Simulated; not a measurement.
**RbZnCl3 (model cell, started as cubic perovskite with Zn in the octahedra): from the cell to its phonons**

How does RbZnCl3 (model cell, started as cubic perovskite with Zn in the octahedra) vibrate, and is this structure a minimum?

Method: DFT PBEsol, scalar-relativistic, plane waves, PAW; PAW set soft_1.

The structure was built from a prototype and need not be the compound's stable phase.

### 1. The structure

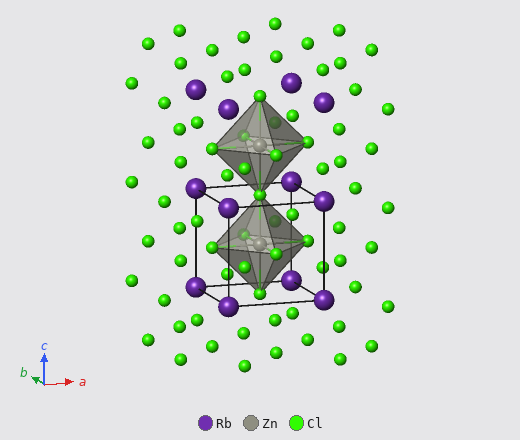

Start, viewed slightly off an axis; rubidium purple, zinc grey, chlorine green. 1×1×2 cells are drawn. Some periodic images of atoms are drawn too.

Coordinates:

```cif
data_structure
_symmetry_space_group_name_H-M 'Pm-3m'
_symmetry_Int_Tables_number 221
_cell_length_a 4.9980
_cell_length_b 4.9980
_cell_length_c 4.9980
_cell_angle_alpha 90.000
_cell_angle_beta 90.000
_cell_angle_gamma 90.000
_cell_volume 124.85
loop_
_atom_site_label
_atom_site_type_symbol
_atom_site_symmetry_multiplicity
_atom_site_Wyckoff_symbol
_atom_site_fract_x
_atom_site_fract_y
_atom_site_fract_z
_atom_site_occupancy
Rb1 Rb 1 a 0.00000 0.00000 0.00000 1
Zn1 Zn 1 b 0.50000 0.50000 0.50000 1
Cl1 Cl 3 c 0.50000 0.50000 0.00000 1
```

### 2. Relaxation

The cell and atoms are relaxed, since residual forces and stress would shift the frequencies.

Input file input.yaml:

```yaml
crystal:
  lattice:
    - [4.998, 0.0, 0.0]
    - [0.0, 4.998, 0.0]
    - [0.0, 0.0, 4.998]
  atoms:
    - { symbol: Rb, position: [0.0, 0.0, 0.0] }
    - { symbol: Zn, position: [0.5, 0.5, 0.5] }
    - { symbol: Cl, position: [0.5, 0.5, 0.0] }
    - { symbol: Cl, position: [0.5, 0.0, 0.5] }
    - { symbol: Cl, position: [0.0, 0.5, 0.5] }
kpoints:
  mp_grid: { grid: [6, 6, 6] }
hamiltonian:
  xc: pbesol
  pseudopotentials: { kind: paw, paw: { folder: soft_1 }, xc_functional: pbe }
scf:
  occupations: { method: gaussian, width: 0.02 }
output:
  forces: true
  stress: true
  eigenvalues: true
relax:
  adjacent_minimum: "off"
  f_tol: 0.005
  max_steps: 80
  cell: { stress_tol: 0.05 }
```

Started as:

```
> dft run input.yaml --threads 4 --pin off --max-ram 16384MiB --backend cpu --events-out ev --progress --plain --runs-dir out
```

Numbers of over 12 decimals in the logs are rounded to 6 here.

What it wrote:

```text
Engine: dft, aarch64-unknown-linux-gnu
Pseudopotentials: kind: paw
Pseudopotential: Rb, paw, valence charge 9, recommended cutoff 420 eV (normal), soft_1/Rb.paw
Pseudopotential: Zn, paw, valence charge 12, recommended cutoff 420 eV (normal), soft_1/Zn.paw
Pseudopotential: Cl, paw, valence charge 7, recommended cutoff 420 eV (normal), soft_1/Cl.paw
Functional definition: PBEsol
  exchange = pbesol_x
  correlation = pbesol_c
Crystal: 5 atoms, lattice volume = 124.850 Å³
Basis set: ecut = 420 eV, 2469 PW (Γ), exchange–correlation on 72×72×72 points (8 copies of the dense FFT grid, shifted against one another)
Bands: 26, of which v1, the nominal top of the filled ones, is band 21 counted from 1 (20 counted from 0)
Symmetry: 48 space group operations
Space group: Pm-3m (ITA 221), of the structure as read, at distance tolerance 5.0e-5 Å
k-points: 20 of 216
Non-local potential: Rb, projectors of the file, l = 0: 3, l = 1: 2, l = 2: 2
Non-local potential: Zn, projectors of the file, l = 0: 2, l = 1: 2, l = 2: 3, l = 3: 1
Non-local potential: Cl, projectors of the file, l = 0: 2, l = 1: 2, l = 2: 1
PAW form: soft (Blöchl's): semilocal exchange-correlation on the pseudo side does not see the compensation charge
PAW frozen core: Rb, regenerated for the run's functional, and the local potential with it (the file was generated under x = pbe(κ = 0.804, μ = 0.219515), c = pbe(β = 0.066725))
PAW frozen core: Zn, regenerated for the run's functional, and the local potential with it (the file was generated under x = pbe(κ = 0.804, μ = 0.219515), c = pbe(β = 0.066725))
PAW frozen core: Cl, regenerated for the run's functional, and the local potential with it (the file was generated under x = pbe(κ = 0.804, μ = 0.219515), c = pbe(β = 0.066725))
PAW one-centre angular grid: Rb, 110 points (default); XC on 64 Gauss nodes
PAW one-centre angular grid: Zn, 590 points (default); XC on 64 Gauss nodes
PAW one-centre angular grid: Cl, 110 points (default); XC on 64 Gauss nodes
Initial density: superposition of atomic densities (chi_scale 0.1, normalization cell, long waves kept (reshape's long-wave potential 0.00 eV rms))
Initial wavefunctions: pseudopotential atomic-orbital guess
Functional: x = pbesol(κ = 0.804, μ = 0.123457), c = pbesol(β = 0.046)
SCF iter   1: F=—  HF=-9689.379420 eV  |F-HF|=—  |Δ(HF+E_count)|=         —  Δρ=6.04e-2  dr2=4.37e0  ethr=3.10e-3  ⟨swp⟩=8.2  Hψ=2847  notcnv=0
preconditioner: auto → Resta (q_TF=auto, 2.275 Å⁻¹)  ε∞=3.9  [insulator: Δε(μ)=1.017 eV  Ē_g=12.423 eV  σ=0.020 eV  W_gap=1.00  n_scr=26 (ndim 8)  ℏωp=21.0 eV  f_vac=0.001  D(μ)=0.00/eV (n_scr^D=0)  ε∞_Penn≈3.9]
SCF iter   2: F=—  HF=-9687.919966 eV  |F-HF|=—  |Δ(HF+E_count)|=    1.46e0  Δρ=1.47e-2  dr2=7.32e-1  ethr=3.10e-3  ⟨swp⟩=3.0  Hψ=1179  notcnv=0  defer=20
SCF iter   3: F=—  HF=-9687.588556 eV  |F-HF|=—  |Δ(HF+E_count)|=   3.31e-1  Δρ=1.11e-2  dr2=2.41e-1  ethr=1.74e-3  ⟨swp⟩=3.0  Hψ=1117  notcnv=0  defer=20
SCF iter   4: F=—  HF=-9687.490522 eV  |F-HF|=—  |Δ(HF+E_count)|=   9.80e-2  Δρ=5.40e-3  dr2=4.91e-2  ethr=5.74e-4  ⟨swp⟩=3.1  Hψ=1149  notcnv=0  defer=20
SCF iter   5: F=—  HF=-9687.475453 eV  |F-HF|=—  |Δ(HF+E_count)|=   1.51e-2  Δρ=1.19e-3  dr2=1.98e-3  ethr=1.17e-4  ⟨swp⟩=3.5  Hψ=965  notcnv=0  defer=20
SCF iter   6: F=—  HF=-9687.475537 eV  |F-HF|=—  |Δ(HF+E_count)|=   8.44e-5  Δρ=6.06e-4  dr2=2.78e-4  ethr=4.73e-6  ⟨swp⟩=2.1  Hψ=1074  notcnv=0  defer=20
SCF iter   7: F=—  HF=-9687.475696 eV  |F-HF|=—  |Δ(HF+E_count)|=   1.59e-4  Δρ=1.17e-4  dr2=8.44e-6  ethr=6.62e-7  ⟨swp⟩=2.1  Hψ=754  notcnv=0  defer=20
SCF iter   8: F=—  HF=-9687.475706 eV  |F-HF|=—  |Δ(HF+E_count)|=   1.07e-5  Δρ=4.21e-5  dr2=9.97e-7  ethr=2.01e-8  ⟨swp⟩=2.5  Hψ=912  notcnv=0  defer=20
SCF iter   9: F=-9687.475707 eV  HF=-9687.475707 eV  |F-HF|=6.94e-9  |Δ(HF+E_count)|=   8.30e-7  Δρ=2.77e-6  dr2=7.69e-9  ethr=2.38e-10  ⟨swp⟩=12.3  Hψ=3269  notcnv=0
SCF 1 converged in 9 iterations: F = -9687.475707 eV  dr2 = 7.69e-9
  greatest PAW one-centre occupation: 0.988 electrons in one spin orbital (limit 2), on the Zn atom at site 1 (counted from 0), in its partial waves of l = 2
relax step   1: F+E_penalty+E_count = -9687.47570723 eV  Δ(F+E_penalty+E_count) = +0.000e0 eV  max|allowed force component| = 8.783e-30 eV/Å  Δτ_max = 0.0000 Å  P = -2.173 GPa  Ω = 124.850 Å³  (9 SCF iters, dr2 threshold 1.00e-7 eV, accepted)
Crystal: 5 atoms, lattice volume = 120.117 Å³
Basis set: ecut = 420 eV, 2325 PW (Γ), exchange–correlation on 72×72×72 points (8 copies of the dense FFT grid, shifted against one another)
Initial density: handed on by an earlier stage of this run
Initial wavefunctions: those handed on with the density
iter 1 solved again at ethr=8.13e-6 eV; its pass at ethr=3.10e-3 eV (dr2=3.41e-3 eV) is discarded
SCF iter   1: F=—  HF=-9687.523643 eV  |F-HF|=—  |Δ(HF+E_count)|=         —  Δρ=1.41e-3  dr2=3.43e-3  ethr=8.13e-6  ⟨swp⟩=2.3  Hψ=3200  notcnv=0
preconditioner: auto → Resta (q_TF=auto, 2.290 Å⁻¹)  ε∞=4.0  [insulator: Δε(μ)=1.387 eV  Ē_g=12.427 eV  σ=0.020 eV  W_gap=1.00  n_scr=26 (ndim 8)  ℏωp=21.4 eV  f_vac=0.022  D(μ)=0.00/eV (n_scr^D=0)  ε∞_Penn≈4.0]
SCF iter   2: F=—  HF=-9687.522627 eV  |F-HF|=—  |Δ(HF+E_count)|=   1.02e-3  Δρ=6.29e-4  dr2=7.58e-4  ethr=8.13e-6  ⟨swp⟩=2.0  Hψ=861  notcnv=0
SCF iter   3: F=—  HF=-9687.522342 eV  |F-HF|=—  |Δ(HF+E_count)|=   2.86e-4  Δρ=3.78e-4  dr2=2.98e-4  ethr=1.80e-6  ⟨swp⟩=2.0  Hψ=748  notcnv=0
SCF iter   4: F=—  HF=-9687.522233 eV  |F-HF|=—  |Δ(HF+E_count)|=   1.09e-4  Δρ=1.94e-4  dr2=4.50e-5  ethr=7.10e-7  ⟨swp⟩=2.2  Hψ=774  notcnv=0
SCF iter   5: F=—  HF=-9687.522228 eV  |F-HF|=—  |Δ(HF+E_count)|=   5.52e-6  Δρ=2.97e-5  dr2=1.57e-6  ethr=1.07e-7  ⟨swp⟩=2.5  Hψ=927  notcnv=0
SCF iter   6: F=-9687.522228 eV  HF=-9687.522228 eV  |F-HF|=8.79e-8  |Δ(HF+E_count)|=   2.29e-7  Δρ=1.62e-5  dr2=1.37e-7  ethr=1.19e-9  ⟨swp⟩=7.8  Hψ=2640  notcnv=0
SCF 2 converged in 6 iterations: F = -9687.522228 eV  dr2 = 1.37e-7
relax step   2: F+E_penalty+E_count = -9687.52222794 eV  Δ(F+E_penalty+E_count) = -4.652e-2 eV  max|allowed force component| = 3.389e-29 eV/Å  Δτ_max = 0.0000 Å  P = -0.862 GPa  Ω = 120.117 Å³  energy of the carried Pulay correction = +9.248e-4 eV  (6 SCF iters, dr2 threshold 5.00e-7 eV, accepted)
Crystal: 5 atoms, lattice volume = 117.193 Å³
Basis set: ecut = 420 eV, 2301 PW (Γ), exchange–correlation on 72×72×72 points (8 copies of the dense FFT grid, shifted against one another)
iter 1 solved again at ethr=3.44e-6 eV; its pass at ethr=3.10e-3 eV (dr2=1.45e-3 eV) is discarded
SCF iter   1: F=—  HF=-9687.530407 eV  |F-HF|=—  |Δ(HF+E_count)|=         —  Δρ=8.93e-4  dr2=1.31e-3  ethr=3.44e-6  ⟨swp⟩=2.0  Hψ=3238  notcnv=0
preconditioner: auto → Resta (q_TF=auto, 2.299 Å⁻¹)  ε∞=4.0  [insulator: Δε(μ)=1.480 eV  Ē_g=12.512 eV  σ=0.020 eV  W_gap=1.00  n_scr=26 (ndim 8)  ℏωp=21.7 eV  f_vac=0.019  D(μ)=0.00/eV (n_scr^D=0)  ε∞_Penn≈4.0]
SCF iter   2: F=—  HF=-9687.530022 eV  |F-HF|=—  |Δ(HF+E_count)|=   3.85e-4  Δρ=3.96e-4  dr2=2.99e-4  ethr=3.11e-6  ⟨swp⟩=2.0  Hψ=680  notcnv=0
SCF iter   3: F=—  HF=-9687.529911 eV  |F-HF|=—  |Δ(HF+E_count)|=   1.11e-4  Δρ=2.39e-4  dr2=1.14e-4  ethr=7.12e-7  ⟨swp⟩=2.1  Hψ=714  notcnv=0
SCF iter   4: F=—  HF=-9687.529872 eV  |F-HF|=—  |Δ(HF+E_count)|=   3.91e-5  Δρ=1.25e-4  dr2=1.71e-5  ethr=2.72e-7  ⟨swp⟩=2.1  Hψ=795  notcnv=0
SCF iter   5: F=-9687.529870 eV  HF=-9687.529870 eV  |F-HF|=4.06e-8  |Δ(HF+E_count)|=   1.78e-6  Δρ=1.62e-5  dr2=4.11e-7  ethr=1.19e-9  ⟨swp⟩=6.5  Hψ=3072  notcnv=0
SCF 3 converged in 5 iterations: F = -9687.529870 eV  dr2 = 4.11e-7
relax step   3: F+E_penalty+E_count = -9687.52987022 eV  Δ(F+E_penalty+E_count) = -7.642e-3 eV  max|allowed force component| = 1.486e-29 eV/Å  Δτ_max = 0.0000 Å  P = +0.116 GPa  Ω = 117.193 Å³  energy of the carried Pulay correction = +1.527e-3 eV  (5 SCF iters, dr2 threshold 5.00e-7 eV, accepted)
[...]
relax step   4: F+E_penalty+E_count = -9687.52991482 eV  Δ(F+E_penalty+E_count) = -4.461e-5 eV  max|allowed force component| = 1.699e-29 eV/Å  Δτ_max = 0.0000 Å  P = -0.005 GPa  Ω = 117.531 Å³  energy of the carried Pulay correction = +1.456e-3 eV  (5 SCF iters, dr2 threshold 3.34e-8 eV, accepted)
Initial wavefunctions: pseudopotential atomic-orbital guess (no wavefunctions were taken with the density)
iter 1 solved again at ethr=2.61e-7 eV; its pass at ethr=3.10e-3 eV (dr2=1.09e-4 eV) is discarded
SCF iter   1: F=—  HF=-9687.528509 eV  |F-HF|=—  |Δ(HF+E_count)|=         —  Δρ=1.14e-4  dr2=5.20e-6  ethr=2.61e-7  ⟨swp⟩=3.8  Hψ=4474  notcnv=0
preconditioner: auto → Resta (q_TF=auto, 2.298 Å⁻¹)  ε∞=4.0  [insulator: Δε(μ)=1.486 eV  Ē_g=12.495 eV  σ=0.020 eV  W_gap=1.00  n_scr=26 (ndim 8)  ℏωp=21.7 eV  f_vac=0.020  D(μ)=0.00/eV (n_scr^D=0)  ε∞_Penn≈4.0]
SCF iter   2: F=—  HF=-9687.528494 eV  |F-HF|=—  |Δ(HF+E_count)|=   1.44e-5  Δρ=1.51e-4  dr2=1.20e-5  ethr=1.24e-8  ⟨swp⟩=2.0  Hψ=782  notcnv=0
SCF iter   3: F=—  HF=-9687.528492 eV  |F-HF|=—  |Δ(HF+E_count)|=   2.97e-6  Δρ=2.11e-5  dr2=1.70e-7  ethr=1.24e-8  ⟨swp⟩=2.0  Hψ=738  notcnv=0
SCF iter   4: F=—  HF=-9687.528495 eV  |F-HF|=—  |Δ(HF+E_count)|=   3.89e-6  Δρ=6.62e-6  dr2=1.11e-8  ethr=4.05e-10  ⟨swp⟩=2.1  Hψ=846  notcnv=0
SCF iter   5: F=—  HF=-9687.528495 eV  |F-HF|=—  |Δ(HF+E_count)|=   6.20e-8  Δρ=6.64e-7  dr2=1.77e-10  ethr=2.64e-11  ⟨swp⟩=2.0  Hψ=868  notcnv=0
SCF iter   6: F=-9687.528495 eV  HF=-9687.528495 eV  |F-HF|=3.64e-12  |Δ(HF+E_count)|=  1.38e-10  Δρ=9.06e-8  dr2=9.87e-12  ethr=1.00e-12  ⟨swp⟩=5.8  Hψ=2247  notcnv=0
SCF 5 converged in 6 iterations: F = -9687.528495 eV  dr2 = 9.87e-12
relax step   5: F+E_penalty+E_count = -9687.52849548 eV  Δ(F+E_penalty+E_count) = +1.419e-3 eV  max|allowed force component| = 1.375e-29 eV/Å  Δτ_max = 0.0000 Å  P = -0.008 GPa  Ω = 117.531 Å³  stress off target by 8.13e-3 GPa  SCF on the basis re-selected at this cell (its energy is not comparable with the rows above)  (6 SCF iters)
basis re-selected at this cell: Δ(F+E_penalty+E_count) = +1.419e-3 eV, ΔP = -0.003 GPa vs the last step (what re-selecting the basis moved, of the pressure what is left beyond the Pulay correction that the steps carried, after the strain that the cell walked since its last selection, with what the two solves' SCF thresholds leave and, on support functions, any second-order correction that the steps lacked; it is no m [...]
SCF converged after 6 iterations
Free energy (F): -9687.528495 eV
Harris-Foulkes:  -9687.528495 eV  (|F-HF|=3.64e-12)
Internal energy: -9687.528495 eV  (E = F + TS)
E sigma→0 (E₀):  -9687.528495 eV
Fermi energy:    4.254706 eV
--- Per-component energies (eV) ---
  E_band       = -110.726359
  E_kinetic    = 785.923964
  E_local      = -3498.510455  (includes V_loc(G=0)·N_el)
  E_nonlocal   = 1109.501129
  E_hartree    = 1247.316802
  E_xc         = -519.631515
  E_vxc        = -528.109734  (∫ρ·V_xc dr)
  E_paw        = -6360.855814  (= ΣΔE_a)
  E_vpaw       = -474.164785  (= ΣTr[D̂ρ^β])
  E_aug_tail   = 0.000089  (compensation charges beyond the density's cutoff)
  E_ewald      = -2452.429020
  E_core_change = 1.156324  (= ΣΔE_core)
  E_smearing   = -0.000000  (= −TS)
  E_closure    = -0.000000  (closes the sum)
  Σ components = -9687.528495   (vs F -9687.528495, Δ=0.00e0)
--- Forces (eV/Å), atoms counted from 1 ---
  atom   1  Rb     0.00000000    -0.00000000     0.00000000
  atom   2  Zn     0.00000000    -0.00000000     0.00000000
  atom   3  Cl    -0.00000000     0.00000000     0.00000000
  atom   4  Cl     0.00000000     0.00000000     0.00000000
  atom   5  Cl     0.00000000     0.00000000    -0.00000000
  max |Σ_I F_I| component: 1.54e-29 eV/Å
--- Stress (GPa, compression-positive) ---
       -0.008126       0.000000       0.000000
        0.000000      -0.008126       0.000000
        0.000000       0.000000      -0.008126
  P = ⅓ Tr σ = -0.0081 GPa (-0.081 kbar)
--- Band table (eV; the first three rows and the last of 20) ---
  k-point 0: bands = [... 17 lower, 2.6780, 3.0635, 3.0635, 3.0635, 4.9970, 9.2690, 10.1940, 10.1940, ... 1 higher]
  k-point 1: bands = [... 17 lower, 2.6304, 2.6749, 3.0002, 3.0002, 5.6644, 9.6736, 10.4577, 10.5384, ... 1 higher]
  k-point 2: bands = [... 17 lower, 2.5376, 2.5376, 2.8739, 2.8739, 7.0490, 10.6168, 11.1200, 11.3469, ... 1 higher]
  k-point 19: bands = [... 17 lower, 3.4726, 3.5121, 3.5121, 3.5121, 9.6772, 9.6772, 9.6772, 10.5868, ... 1 higher]
--- Relaxed structure (4 steps of the walk, 4 accepted, 1 SCFs on fresh bases) ---
  F+E_penalty+E_count = -9687.52849548 eV   max|allowed force component| = 1.375e-29 eV/Å   (the final SCF, on the basis selected at the relaxed cell)
  cell:  # Å, volume = 117.5310 Å³
    - [4.898362, 0, 0.0]
    - [0, 4.898362, 0]
    - [0.0, 0, 4.898362]
  atoms:
    - { symbol: Rb, position: [0, 0, 0] }
    - { symbol: Zn, position: [0.5, 0.5, 0.5] }
    - { symbol: Cl, position: [0.5, 0.5, 0] }
    - { symbol: Cl, position: [0.5, 0, 0.5] }
    - { symbol: Cl, position: [0, 0.5, 0.5] }
```

Wall time 5.2 s (4 threads of Arm Neoverse V2, shared host); peak memory 0.45 GiB; 19 s of CPU time.

The steps of the relaxation:

```csv
step,energy less that of the first step (eV),largest force component (eV/Å),pressure (GPa),volume (Å³)
1,0.0000,0.0000,-2.17,124.85
2,-0.0465,0.0000,-0.86,120.12
3,-0.0542,0.0000,0.12,117.19
4,-0.0542,0.0000,-0.01,117.53
5*,-0.0528,0.0000,-0.01,117.53
```

Relaxation steps marked * repeat the geometry before them on a plane-wave basis chosen anew for their cell, so energy and pressure can jump there.

The run keeps the 48 symmetry operations that it works with, so distortions that break them were not tested.

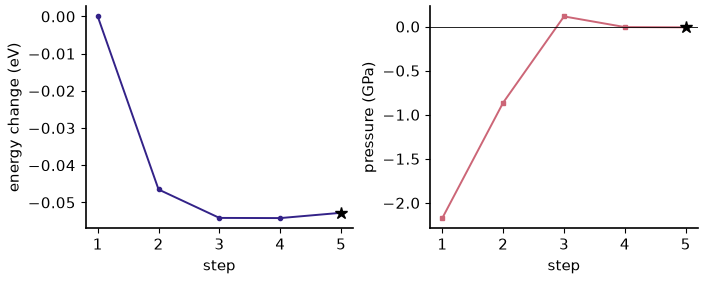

Energy and pressure along the relaxation. Stars mark steps on a basis chosen anew.

```csv
"conventional cell, symmetrised",before,after,change
a (Å),4.998,4.898,-2.0 %
b (Å),4.998,4.898,-2.0 %
c (Å),4.998,4.898,-2.0 %
volume (Å³/atom),24.97,23.51,-5.9 %
```

The relaxed structure:

```cif
data_structure
_symmetry_space_group_name_H-M 'P 1'
_symmetry_Int_Tables_number 1
_cell_length_a 4.8984
_cell_length_b 4.8984
_cell_length_c 4.8984
_cell_angle_alpha 90.000
_cell_angle_beta 90.000
_cell_angle_gamma 90.000
_cell_volume 117.53
loop_
_atom_site_label
_atom_site_type_symbol
_atom_site_fract_x
_atom_site_fract_y
_atom_site_fract_z
_atom_site_occupancy
Rb1 Rb 0.00000 0.00000 0.00000 1
Zn2 Zn 0.50000 0.50000 0.50000 1
Cl3 Cl 0.50000 0.50000 0.00000 1
Cl4 Cl 0.50000 0.00000 0.50000 1
Cl5 Cl 0.00000 0.50000 0.50000 1
```

Numbers from this step:

| Item | Value |
| --- | --- |
| pressure | -0.008126 GPa |
| gap on the k-mesh | 1.485 eV |
| volume per atom | 23.51 Å³ |
| direct gap on mesh | 1.934 eV |

In this step the volume went from 24.97 to 23.51 Å³/atom.

### 3. Tight relaxation, k-mesh 6×6×6

Phonons need a cell at rest on their own settings, so the relaxation is repeated with tight tolerances on forces and stress on the k mesh and occupations of the first response run.

input.yaml, the sections that differ from step 2:

```yaml
crystal:
  lattice:
    - [4.8983615262, 0.0, 0.0]
    - [0.0, 4.8983615262, 0.0]
    - [0.0, 0.0, 4.8983615262]
  atoms:
    - { symbol: Rb, position: [0.0, 0.0, 0.0] }
    - { symbol: Zn, position: [0.5, 0.5, 0.5] }
    - { symbol: Cl, position: [0.5, 0.5, 0.0] }
    - { symbol: Cl, position: [0.5, 0.0, 0.5] }
    - { symbol: Cl, position: [0.0, 0.5, 0.5] }
scf:
  occupations: { method: fixed }
relax:
  adjacent_minimum: "off"
  f_tol: 0.001
  max_steps: 60
  cell: { stress_tol: 0.01 }
# kpoints, hamiltonian, output: as in step 2
```

What it wrote:

```text
[...]
Crystal: 5 atoms, lattice volume = 117.531 Å³
Basis set: ecut = 420 eV, 2301 PW (Γ), exchange–correlation on 72×72×72 points (8 copies of the dense FFT grid, shifted against one another)
Bands: 26, of which v1, the nominal top of the filled ones, is band 21 counted from 1 (20 counted from 0)
Symmetry: 48 space group operations
[...]
k-points: 20 of 216
[...]
--- Relaxed structure (1 steps of the walk, 1 accepted, 1 SCFs on fresh bases) ---
[...]
cell:  # Å, volume = 117.5310 Å³
    - [4.8983615262, 0.0, 0.0]
    - [0.0, 4.8983615262, 0.0]
    - [0.0, 0.0, 4.8983615262]
  atoms:
    - { symbol: Rb, position: [0.0, 0.0, 0.0] }
    - { symbol: Zn, position: [0.5, 0.5, 0.5] }
    - { symbol: Cl, position: [0.5, 0.5, 0.0] }
    - { symbol: Cl, position: [0.5, 0.0, 0.5] }
    - { symbol: Cl, position: [0.0, 0.5, 0.5] }
[key lines of the parts left out:]
SCF converged after 6 iterations
Free energy (F): -9687.528495 eV
Fermi energy:    3.512077 eV
P = ⅓ Tr σ = -0.0081 GPa (-0.081 kbar)
```

It took 2.4 s on 4 threads; peak memory 0.43 GiB.

Little changed from the start: no atom moved by 0.005 Å and no cell edge by 0.1 %.

This step gave:

```
pressure : -0.008124 GPa
```

The forces vanish by symmetry and the pressure is -0.008 GPa, within the tolerances set. The cell now holds 23.51 Å³/atom.

### 4. A first phonon run

The phonons are first tried on the mesh that the gap suggested.

Changes to input.yaml since step 3:

```diff
@@ -19,9 +19,6 @@
 output:
-  forces: true
-  stress: true
   eigenvalues: true
-relax:
-  adjacent_minimum: "off"
-  f_tol: 0.001
-  max_steps: 60
-  cell: { stress_tol: 0.01 }
+phonons:
+  method: dfpt
+  dielectric: true
+  rigid_motions: translations
```

What it wrote:

```text
[...]
Crystal: 5 atoms, lattice volume = 117.531 Å³
Basis set: ecut = 420 eV, 2301 PW (Γ), exchange–correlation on 72×72×72 points (8 copies of the dense FFT grid, shifted against one another)
Bands: 26, of which v1, the nominal top of the filled ones, is band 21 counted from 1 (20 counted from 0)
Symmetry: 48 space group operations
k-points: 80 of 216 (irreducible under 2 space group operations, time reversal used)
[...]
optical modes at Γ + LO–TO along q̂ = [1.0000, 0.0000, 0.0000]:
      ω (cm⁻¹)  modes    IR ((D/Å)²/amu)
[...]
optical modes at Γ + LO–TO along q̂ = [0.0000, 1.0000, 0.0000]:
      ω (cm⁻¹)  modes    IR ((D/Å)²/amu)
[...]
optical modes at Γ + LO–TO along q̂ = [0.0000, 0.0000, 1.0000]:
      ω (cm⁻¹)  modes    IR ((D/Å)²/amu)
[...]
96.26      3             0.0000
        147.83      1             1.7671
        218.33      2             5.7879
        265.45      1             6.2742
[key lines of the parts left out:]
SCF converged after 11 iterations
Free energy (F): -9687.528495 eV
Fermi energy:    3.512078 eV
```

The job ended after 49 s (4 threads; peak memory 1.3 GiB; 2.9 min of CPU time).

Numbers from this step:

| Quantity | Value |
| --- | --- |
| sum-rule residual before enforcement | 1.51e-4 eV/Å² |
| miss of the charge sum rule | 1.47e-4 e |
| estimated error of the dielectric tensor | 0.008832 |
| estimated error of the Born charges | 0.01277 e |
| point group | m-3m |
| highest optical mode at the zone centre (no LO-TO term) | 218.3 cm⁻¹ |
| lowest optical zone-centre mode | 54.05 cm⁻¹ |
| mean high-frequency dielectric constant | 3.747 |
| largest Born charge (third of the trace) | 2.822 e |
| mean static dielectric constant | 23.67 |
| top of the zone-centre spectrum with the field | 265.4 cm⁻¹ |

The highest optical mode at Γ without the field comes at 218.3 cm⁻¹, but the log warns of the mesh: “the force constants stand on the 6×6×6 k-mesh, whose period is 13.61 times the interband length at k = (0.0000, 0.0000, 0.0000), direct gap 1.934 eV, under 14: take them and everything formed from them as unconverged”.

[end of part 1 of 3]

[Logs are printed without paths, hosts, clocks, repeated set-up lines and the standing remarks that a program may print on its own settings, such as how far it seeks lower states.]

[Hosts, paths, dates, database ids (printed as entryN), source tags and the programs' standing remarks are cut or masked in the printed files.]
